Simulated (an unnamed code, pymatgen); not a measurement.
**Powder pattern of ScVB2**

Space group R-3m (no. 166), a = 3.2117 Å, c = 15.7266 Å.

```
site  atom    x    y       z
  3a     V    0    0       0
  3b    Sc  2/3  1/3     5/6
  6c     B  1/3  2/3  0.9322
```

The structure is made up (other elements in a known structure type) and was relaxed with DFT (PBEsol) in that symmetry; it need not be stable.

Give the powder pattern for Co Kα1 X-rays, λ = 1.78896 Å, 2θ from 5° to 120° (lines of intensity 1 or more; isotropic B of 1.46 Å² (V), 1.17 Å² (Sc) and 1.73 Å² (B)).

| 2θ (°) | d (Å) | I | hkl |
| --- | --- | --- | --- |
| 19.649 | 5.2422 | 3.7 | 003 |
| 39.890 | 2.6222 | 86.1 | 012 |
| 39.908 | 2.6211 | 30.4 | 006 |
| 46.398 | 2.2707 | 100.0 | 104 |
| 67.698 | 1.6059 | 26.2 | 110 |
| 67.723 | 1.6053 | 24.4 | 018 |
| 81.560 | 1.3695 | 7.9 | 202 |
| 81.572 | 1.3693 | 16.6 | 116 |
| 81.595 | 1.3690 | 9.0 | 1 0 10 |
| 86.036 | 1.3111 | 11.6 | 024 |
| 86.082 | 1.3105 | 3.4 | 0 0 12 |
| 103.971 | 1.1353 | 7.3 | 208 |
| 118.277 | 1.0420 | 8.0 | 122 |
| 118.317 | 1.0418 | 4.6 | 0 2 10 |
| 118.356 | 1.0416 | 5.2 | 0 1 14 |

The strongest lines are 104 at 46.40°, 012 at 39.89° and 006 at 39.91°. These are simulated lines (pymatgen; kinematic powder X-ray diffraction, neutral independent atoms without anomalous dispersion, Lorentz-polarisation factor of an unpolarised beam without monochromator). In this Laue class inequivalent planes fall at the same angle; a line is named by one strong member, which may differ between radiations.

Intensity goes as |F|² × multiplicity × Lorentz-polarisation factor, with F = Σ f exp(−B s²) × Σ exp 2πi(hx + ky + lz) over the elements, s = sin θ/λ (f in electrons):

| hkl | s (Å⁻¹) | V: f·T × phase sum | Sc: f·T × phase sum | B: f·T × phase sum | abs F | m | LP | I |
| --- | --- | --- | --- | --- | --- | --- | --- | --- |
| 104 | 0.220 | 15.24 × (3.00) | 13.73 × (3.00) | 2.30 × (5.55) | 99.7 | 6 | 10.3 | 100.0 |
| 122 | 0.480 | 7.16 × (3.00) | 6.81 × (3.00) | 1.06 × (-5.89) | 35.7 | 12 | 3.2 | 8.0 |
| 0 0 12 | 0.382 | 9.72 × (3.00) | 9.01 × (3.00) | 1.34 × (2.34) | 59.3 | 2 | 3.0 | 3.4 |

For 104, |F| is 99 % of what all atoms in phase would give; for 122 it is 74 %.

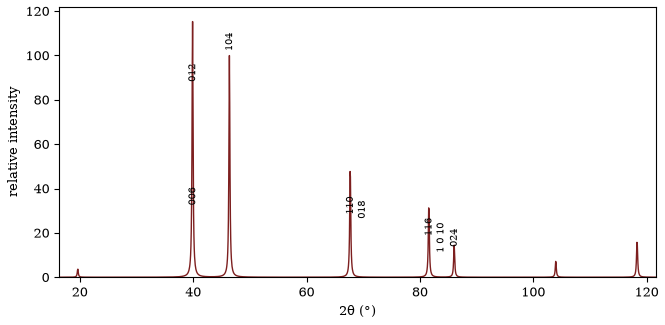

The lines, drawn with a common width; the strongest carry their indices.

Predict the lines for neutrons of λ = 2.52 Å (absorption by B left out), 10° to 150° (all lines), with no thermal factor.

| 2θ (°) | d (Å) | I | hkl |
| --- | --- | --- | --- |
| 27.815 | 5.2422 | 29.8 | 003 |
| 54.778 | 2.7389 | 54.1 | 101 |
| 57.437 | 2.6222 | 0.6 | 012 |
| 57.464 | 2.6211 | 0.8 | 006 |
| 67.408 | 2.2707 | 99.7 | 104 |
| 74.418 | 2.0836 | 57.9 | 015 |
| 92.263 | 1.7477 | 5.4 | 107 |
| 92.286 | 1.7474 | 21.7 | 009 |
| 103.371 | 1.6059 | 71.9 | 110 |
| 103.419 | 1.6053 | 53.7 | 018 |
| 110.292 | 1.5354 | 26.0 | 113 |
| 130.883 | 1.3853 | 29.6 | 021 |
| 133.871 | 1.3695 | 0.4 | 202 |
| 133.903 | 1.3693 | 3.1 | 116 |
| 133.967 | 1.3690 | 5.8 | 1 0 10 |
| 147.897 | 1.3111 | 100.0 | 024 |
| 148.070 | 1.3105 | 18.3 | 0 0 12 |

The strongest lines are 024 at 147.90°, 104 at 67.41° and 110 at 103.37°. Calculated with pymatgen: kinematic powder neutron diffraction, constant wavelength, bound coherent scattering lengths of natural elements, Lorentz factor 1/(sin² θ cos θ), nuclear scattering alone. In this Laue class inequivalent planes fall at the same angle; a line is named by one strong member, which may differ between radiations.

Intensity goes as |F|² × multiplicity × Lorentz factor, with F = Σ b exp(−B s²) × Σ exp 2πi(hx + ky + lz) over the elements, s = sin θ/λ (b in fm):

| hkl | s (Å⁻¹) | V: b·T × phase sum | Sc: b·T × phase sum | B: b·T × phase sum | abs F | m | L | I |
| --- | --- | --- | --- | --- | --- | --- | --- | --- |
| 024 | 0.381 | -0.38 × (3.00) | 12.29 × (3.00) | 5.30 × (5.55) | 65.1 | 6 | 3.9 | 100.0 |
| 006 | 0.191 | -0.38 × (3.00) | 12.29 × (3.00) | 5.30 × (-5.00) | 9.2 | 2 | 4.9 | 0.8 |
| 110 | 0.311 | -0.38 × (3.00) | 12.29 × (3.00) | 5.30 × (6.00) | 67.5 | 6 | 2.6 | 71.9 |

For 024, |F| is 93 % of what all atoms in phase would give; for 006 it is 13 %.

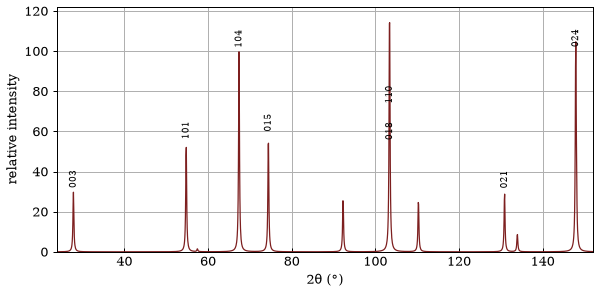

The lines, drawn with a common width; the strongest carry their indices.

Scattering powers: V Z = 23, b = -0.3824 fm, Sc Z = 21, b = 12.29 fm and B Z = 5, b = 5.3 fm. V scatters neutrons with a negative length.

Natural B absorbs thermal neutrons strongly, which the calculation leaves out; a real measurement needs a thin or isotope-enriched sample.

Wall times of the underlying runs (ScVB2), all on 4 threads of Intel Xeon at 2.60GHz (Ice Lake), shared host:

| program | run | level | atoms | k-mesh | cutoff | wall time |
| --- | --- | --- | --- | --- | --- | --- |
| pymatgen | X-ray powder pattern | – | – | – | – | 1.4 s |
| pymatgen | neutron powder pattern | – | – | – | – | 1.6 s |
| unnamed code | cell relaxation | PBEsol, spin-polarised | 4 | 10×10×10 | 420 eV | 28 s |

[Logs are printed without paths, hosts, clocks, repeated set-up lines and the standing remarks that a program may print on its own settings, such as how far it seeks lower states.]

[A formula made up here can match a known compound.]
